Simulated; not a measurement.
**Geometry relaxation, with input and output: SnH₃ClF**

- system: SnH₃ClF, multiplicity 2
- method: UHF/def2-SVP

The input holds or restrains some coordinates. It belongs to a series of runs on one base structure; here: pulled along the bonds that form and break, towards end B. Figures and captions count atoms from 1; the log counts them from 0 in places.

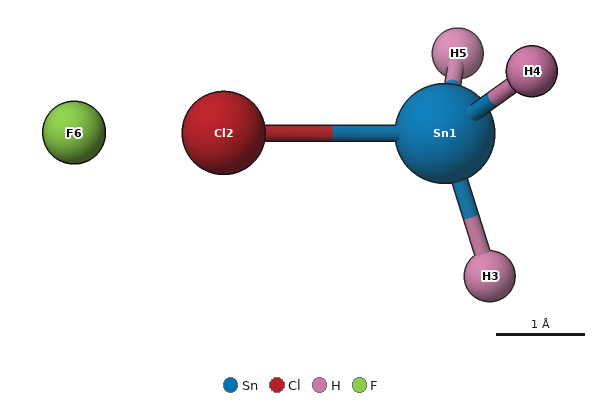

*The input geometry (ball-and-stick view, seen at a tilt; atoms are numbered from 1 in the order of the input). Sticks mark near contacts.*

### Input
```yaml
crystal:
  periodic: [false, false, false]
  atoms:
    - { symbol: Sn, position_ang: [0.0, 0.0, 0.0] }
    - { symbol: Cl, position_ang: [0.0, 0.0, 2.66] }
    - { symbol: H, position_ang: [1.6408, 0.0, -0.5794] }
    - { symbol: H, position_ang: [-0.8195, 1.4198, -0.5794] }
    - { symbol: H, position_ang: [-0.8195, -1.4198, -0.5794] }
    - { symbol: F, position_ang: [0.0, 0.0, 4.46] }
magnetization:
  spin_polarized: true
  initial_magnetization: 1
basis:
  gaussian: { orbitals: def2-SVP }
hamiltonian:
  xc: hf
relax:
  f_tol: 0.15
  max_steps: 25
  restrain:
    - { distance: [1, 5], at: 1.5, k: 30.0 }
    - { distance: [0, 1], at: 3.61, k: 30.0 }
```

Machine: 1 thread of AMD EPYC (Zen 3), 32 GiB of memory available, shared host.

Command:
```bash
dft run input.yaml --threads 1 --pin off --max-ram 2048MiB --backend cpu --events-out ev --progress --plain --runs-dir out
```

### Log
```
The last accepted step is kept in [file] (removed where the run ends without a failure and the disk answers)
Engine: dft, x86_64-unknown-linux-gnu
Functional definition: HF
  exchange = exact_x
  correlation = 0
848 factors; integrals over basis functions are off by at most 3.0e-4 eV
mean field evaluation 1: about -21049.6800 eV, gradient 1.9e1 eV
mean field evaluation 2: about -21049.7867 eV, gradient 2.0e1 eV
mean field evaluation 4: about -21052.1220 eV, gradient 3.3e0 eV
mean field evaluation 8: about -21052.4859 eV, gradient 4.9e-1 eV
mean field evaluation 16: about -21043.7108 eV, gradient 2.7e1 eV
mean field evaluation 32: about -21049.7426 eV, gradient 2.4e0 eV
mean field -21052.49191667 eV, -773.6648080461 hartree, gradient 4.5e-5 eV, S^2 0.838154; 0 other end points of the search recorded, 0 dependent functions left out
the calculation of the forces begins
reference -21052.49191667 eV, -773.6648080461 hartree; 26, 25 occupied and 47, 48 virtual orbitals, 848 factors
relax step   1: F+E_penalty+E_count = -21052.49191667 eV  Δ(F+E_penalty+E_count) = +0.000e0 eV  max|allowed force component| = 5.725e0 eV/Å  E_restraint = 14.88750000 eV  max|allowed force component, restraints' pulls added| = 3.178e1 eV/Å  Δτ_max = 0.0000 Å  (83 SCF iters, accepted)
  distance Cl 1 - F 5 = 1.8000 Å
  distance Sn 0 - Cl 1 = 2.6600 Å
these checks for a lower state are left out or cut short: starts, cluster_reference, orbital_swaps, neighbouring_geometries, increment
848 factors; integrals over basis functions are off by at most 3.8e-4 eV
mean field -21051.90753976 eV, -773.6433325908 hartree, gradient 2.1e-5 eV, S^2 0.829835; 0 other end points of the search recorded, 0 dependent functions left out
the calculation of the forces begins
reference -21051.90753976 eV, -773.6433325908 hartree; 26, 25 occupied and 47, 48 virtual orbitals, 848 factors
relax step   2: F+E_penalty+E_count = -21051.90753976 eV  Δ(F+E_penalty+E_count) = +5.844e-1 eV  max|allowed force component| = 1.860e0 eV/Å  E_restraint = 6.05668863 eV  max|allowed force component, restraints' pulls added| = 2.206e1 eV/Å  Δτ_max = 0.1948 Å  (59 SCF iters, accepted)
  distance Cl 1 - F 5 = 1.6912 Å
  distance Sn 0 - Cl 1 = 3.0040 Å
these checks for a lower state are left out or cut short: starts, cluster_reference, orbital_swaps, neighbouring_geometries, increment
848 factors; integrals over basis functions are off by at most 5.2e-4 eV
mean field evaluation 64: about -21051.2822 eV, gradient 5.8e-5 eV
mean field -21051.28221830 eV, -773.6203524511 hartree, gradient 5.8e-5 eV, S^2 0.759352; 0 other end points of the search recorded, 0 dependent functions left out
the calculation of the forces begins
reference -21051.28221830 eV, -773.6203524511 hartree; 26, 25 occupied and 47, 48 virtual orbitals, 848 factors
relax step   3: F+E_penalty+E_count = -21051.28221830 eV  Δ(F+E_penalty+E_count) = +6.253e-1 eV  max|allowed force component| = 6.648e0 eV/Å  E_restraint = 1.01972162 eV  max|allowed force component, restraints' pulls added| = 6.935e0 eV/Å  Δτ_max = 0.1948 Å  (47 SCF iters, accepted)
  distance Cl 1 - F 5 = 1.4904 Å
  distance Sn 0 - Cl 1 = 3.3494 Å
these checks for a lower state are left out or cut short: starts, cluster_reference, orbital_swaps, neighbouring_geometries, increment
848 factors; integrals over basis functions are off by at most 4.3e-4 eV
mean field -21051.66092103 eV, -773.6342695195 hartree, gradient 6.8e-5 eV, S^2 0.759836; 0 other end points of the search recorded, 0 dependent functions left out
the calculation of the forces begins
reference -21051.66092103 eV, -773.6342695195 hartree; 26, 25 occupied and 47, 48 virtual orbitals, 848 factors
relax step   4: F+E_penalty+E_count = -21051.66092103 eV  Δ(F+E_penalty+E_count) = -3.787e-1 eV  max|allowed force component| = 2.392e0 eV/Å  E_restraint = 0.10815501 eV  max|allowed force component, restraints' pulls added| = 1.337e0 eV/Å  Δτ_max = 0.1955 Å  (46 SCF iters, accepted)
  distance Cl 1 - F 5 = 1.5647 Å
  distance Sn 0 - Cl 1 = 3.5550 Å
these checks for a lower state are left out or cut short: starts, cluster_reference, orbital_swaps, neighbouring_geometries, increment
848 factors; integrals over basis functions are off by at most 4.3e-4 eV
mean field -21051.88199320 eV, -773.6423937721 hartree, gradient 6.1e-5 eV, S^2 0.753974; 0 other end points of the search recorded, 0 dependent functions left out
the calculation of the forces begins
reference -21051.88199320 eV, -773.6423937721 hartree; 26, 25 occupied and 47, 48 virtual orbitals, 848 factors
relax step   5: F+E_penalty+E_count = -21051.88199320 eV  Δ(F+E_penalty+E_count) = -2.211e-1 eV  max|allowed force component| = 2.052e0 eV/Å  E_restraint = 0.07010187 eV  max|allowed force component, restraints' pulls added| = 1.062e-1 eV/Å  Δτ_max = 0.1857 Å  (45 SCF iters, accepted)
  distance Cl 1 - F 5 = 1.5683 Å
  distance Sn 0 - Cl 1 = 3.6136 Å
848 factors; integrals over basis functions are off by at most 4.3e-4 eV
mean field evaluation 96: about -21051.8820 eV, gradient 2.6e-5 eV
```

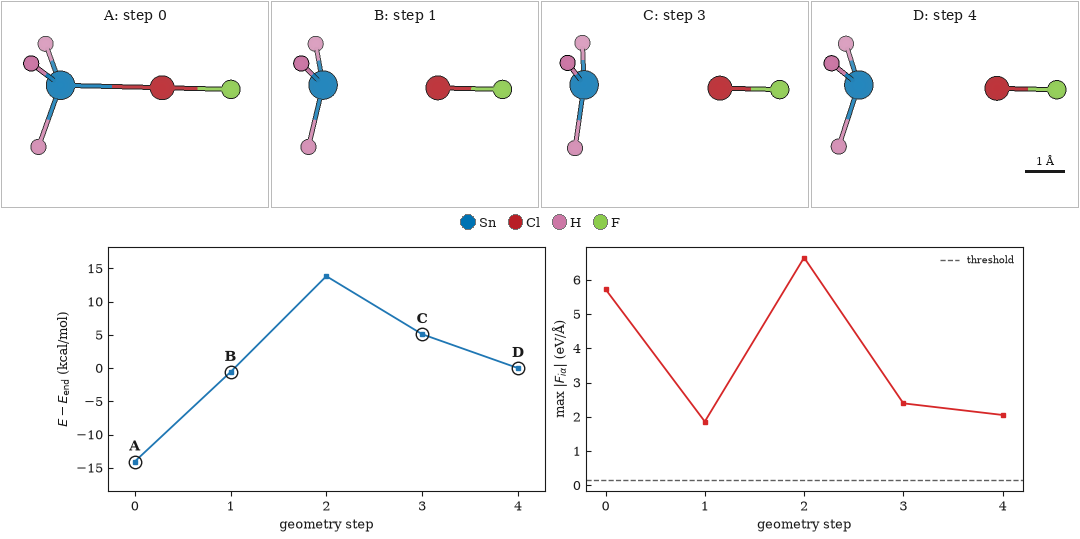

*Frames of the restrained relaxation (ball-and-stick view, seen at an oblique angle) above the curves, on which the letters mark them (the first geometry is step 0 here and step 1 in the log).*

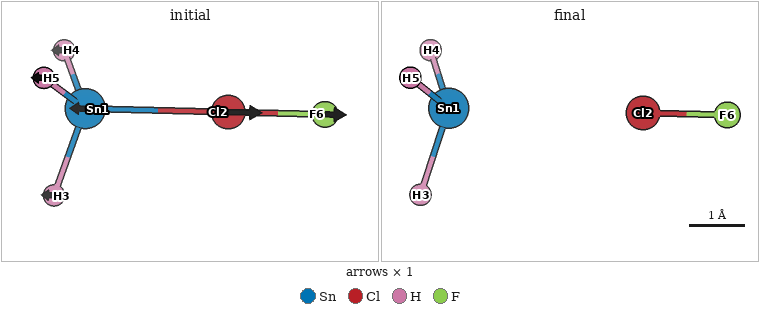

*Before (left) and after (right) the restrained relaxation, at one scale (ball-and-stick view, seen at an oblique angle). The black arrows give the displacements, at true length.*

The atom that moves furthest after the best rigid fit is Cl2 (0.65 Å). Largest moves by element: Cl 0.65 Å, F 0.42 Å, Sn 0.31 Å, H 0.25 Å. Among the contacts that change: Sn1–Cl2 2.660 → 3.614 Å, Cl2–F6 1.800 → 1.568 Å, Sn1–H3 1.740 → 1.717 Å. Bonds break: Sn1–Cl2 (2.66 → 3.61 Å). The energy rises by 14.1 kcal/mol in 4 geometry steps. Largest force component: 5.7 eV/Å at the start, 2.1 eV/Å at the end. (Atoms are counted from 1 in the order of the input.)

```
mean field -21051.88199320 eV, -773.6423937721 hartree, gradient 6.1e-5 eV, S^2 0.753974; 1 other end points of the search recorded, 0 dependent functions left out
the calculation of the forces begins
reference -21051.88199320 eV, -773.6423937721 hartree; 26, 25 occupied and 47, 48 virtual orbitals, 848 factors
Total energy: -21051.88199320 eV, -773.6423937721 hartree
Atom 0 at     0.000431    -0.000000    -0.306238 Å, force     0.000416    -0.000000    -0.097547 eV/Å
Atom 1 at     0.000551     0.000000     3.307351 Å, force     0.001185    -0.000000    -1.935241 eV/Å
Atom 2 at     1.635462    -0.000000    -0.831727 Å, force    -0.106218    -0.000000    -0.006378 eV/Å
Atom 3 at    -0.817044     1.416037    -0.831603 Å, force     0.052952    -0.092076    -0.006407 eV/Å
Atom 4 at    -0.817044    -1.416037    -0.831603 Å, force     0.052952     0.092076    -0.006407 eV/Å
Atom 5 at    -0.000554    -0.000000     4.875619 Å, force    -0.001286     0.000000     2.051980 eV/Å
Dipole moment:     0.000112    -0.000000    -0.291152 e Å
```

### Trajectory as extended XYZ (Å, eV, eV/Å), 5 frames, from step=1 to step=5
```
6
Properties=species:S:1:pos:R:3:forces:R:3 step=1 energy=-21052.49192
Sn    0.0000    0.0000    0.0000    0.0176   0.0000   0.0487
Cl    0.0000    0.0000    2.6600   -0.0001   0.0000  -5.7250
H     1.6408    0.0000   -0.5794   -0.4386   0.0000   0.4338
H    -0.8195    1.4198   -0.5794    0.2106  -0.3646   0.4284
H    -0.8195   -1.4198   -0.5794    0.2106   0.3646   0.4284
F     0.0000    0.0000    4.4600    0.0000   0.0000   4.3858
6
Properties=species:S:1:pos:R:3:forces:R:3 step=2 energy=-21051.90754
Sn    0.0002    0.0000   -0.1948    0.0140   0.0000   0.9717
Cl    0.0000    0.0000    2.8092    0.0001   0.0000  -1.8605
H     1.6407    0.0000   -0.5776    0.2012   0.0000  -0.2031
H    -0.8196    1.4199   -0.5777   -0.1076   0.1871  -0.2065
H    -0.8196   -1.4199   -0.5777   -0.1076  -0.1871  -0.2065
F     0.0000    0.0000    4.5004   -0.0001   0.0000   1.5050
6
Properties=species:S:1:pos:R:3:forces:R:3 step=3 energy=-21051.28222
Sn    0.0004    0.0000   -0.3454    0.0067   0.0000   0.9453
Cl    0.0000    0.0000    3.0040    0.0000   0.0000  -6.3174
H     1.6509    0.0000   -0.5903    0.3957   0.0000  -0.4245
H    -0.8247    1.4289   -0.5904   -0.2012   0.3495  -0.4256
H    -0.8247   -1.4289   -0.5904   -0.2012  -0.3495  -0.4256
F     0.0000    0.0000    4.4944    0.0001   0.0000   6.6479
6
Properties=species:S:1:pos:R:3:forces:R:3 step=4 energy=-21051.66092
Sn    0.0006    0.0000   -0.4299    0.0004   0.0000   0.9813
Cl   -0.0001    0.0000    3.1252   -0.0001   0.0000  -2.2541
H     1.6745    0.0000   -0.6678    0.0212   0.0000  -0.3729
H    -0.8366    1.4496   -0.6678   -0.0109   0.0196  -0.3730
H    -0.8366   -1.4496   -0.6678   -0.0109  -0.0196  -0.3730
F     0.0000    0.0000    4.6899    0.0001   0.0000   2.3918
6
Properties=species:S:1:pos:R:3:forces:R:3 step=5 energy=-21051.88199
Sn    0.0004    0.0000   -0.3062    0.0004   0.0000  -0.0975
Cl    0.0006    0.0000    3.3074    0.0012   0.0000  -1.9352
H     1.6355    0.0000   -0.8317   -0.1062   0.0000  -0.0064
H    -0.8170    1.4160   -0.8316    0.0530  -0.0921  -0.0064
H    -0.8170   -1.4160   -0.8316    0.0530   0.0921  -0.0064
F    -0.0006    0.0000    4.8756   -0.0013   0.0000   2.0520
```

### Results in brief

```tsv
quantity	value
outcome	converged under the restraints of the input
total energy	−21051.8820 eV
mean-field energy	−21051.8820 eV
⟨S²⟩	0.754
largest force (length of the vector) at the end, held atoms and coordinates included	2.052 eV/Å
wall time	10 s
peak memory	0.18 GiB
```
